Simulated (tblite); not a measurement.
## Run report: C$_{4}$H$_{8}$AsN (charge +1), frequency calculation

C$_{4}$H$_{8}$AsN, charge +1, multiplicity 2, SMILES C[AsH+]CCC#N, computed with GFN2-xTB harmonic vibrations, gas phase (tblite 0.8.0).

It belongs to a series of runs on one base structure; here: electron removed.

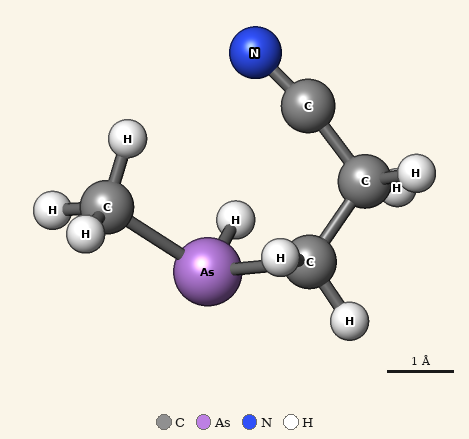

Fig. 1: The input geometry (ball-and-stick view, seen at a tilt). Bond lengths as drawn: As–C 1.95 to 2.01 Å, As–H 1.49 Å, C–C 1.44 to 1.53 Å, C–H 1.09 to 1.10 Å and C–N 1.14 Å.

Input
```
{"job": {"kind": "ir", "xc": "GFN2-xTB", "basis": "xTB"}, "charge": 1, "multiplicity": 2}
C      2.101672     0.589763    -0.072337
As     1.018319    -1.013737    -0.329538
C     -0.816007    -0.522326    -0.982732
C     -1.752931    -0.283793     0.202783
C     -1.143669     0.694236     1.067211
N     -0.530524     1.438805     1.679873
H      3.084348     0.324418     0.320929
H      1.575036     1.218892     0.657107
H      2.227716     1.126683    -1.013581
H      0.787601    -1.515899     1.057230
H     -0.679695     0.377206    -1.590986
H     -1.212758    -1.310035    -1.627737
H     -1.938659    -1.200425     0.776327
H     -2.721126     0.075738    -0.166716
```

The first line tells a small driver script what to run in tblite; the rest is the geometry in Å.

Launched with:
```bash
OMP_NUM_THREADS=1 python <driver script> task.json out
```

Output
```
mode    cm-1     km/mol
  1      56.4      7.40
  2      99.3      8.40
  3     135.7      1.88
  4     170.6      3.37
  5     191.5      7.02
  6     239.2      6.19
  7     375.8      1.24
  8     472.7      0.58
  9     520.6     20.26
 10     556.3     15.60
 11     571.9     21.29
 12     655.3     24.06
 13     722.6     10.55
 14     797.1     14.99
 15     848.9     76.52
 16     872.4     11.06
 17     928.1     14.09
 18    1014.4      0.46
 19    1052.9     15.05
 20    1092.4     21.32
 21    1178.5      8.82
 22    1246.8     20.58
 23    1268.1     21.22
 24    1316.4     18.30
 25    1372.2     88.40
 26    1373.5      2.97
 27    1383.5     19.37
 28    1976.7    222.96
 29    2402.1     83.84
 30    2868.8     39.15
 31    2918.3      4.39
 32    2930.8      4.35
 33    2933.2     24.61
 34    2953.7      5.51
 35    2973.4     14.47
 36    2978.7      1.06
```

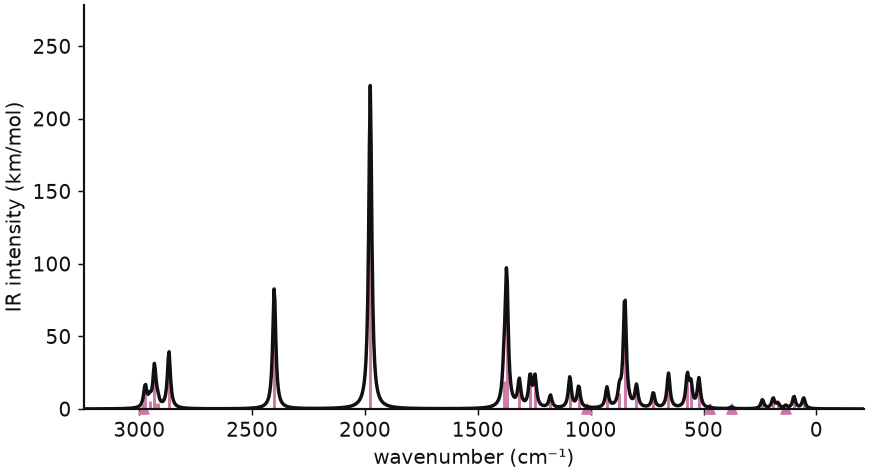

Fig. 2: Harmonic infrared spectrum, unscaled: sticks (degenerate modes added up, dark ones marked on the axis) with a Lorentzian envelope of 16 cm⁻¹ full width, scaled to the tallest stick. 36 modes from 56 to 2979 cm⁻¹, none imaginary. The strongest line is at 1977 cm⁻¹ (223 km/mol).

Summary

- outcome: converged
- total energy: −473.0972 eV
- zero-point energy: 64.9720 kcal/mol
- hardware: 1 CPU thread, shared host
- peak memory: 0.18 GiB

Time and hardware: the GFN2-xTB harmonic vibrations run behind this (14 atoms in its input) took 0.31 s (wall time) on one thread of Arm Neoverse V2. The machine was shared, so the time is rough.
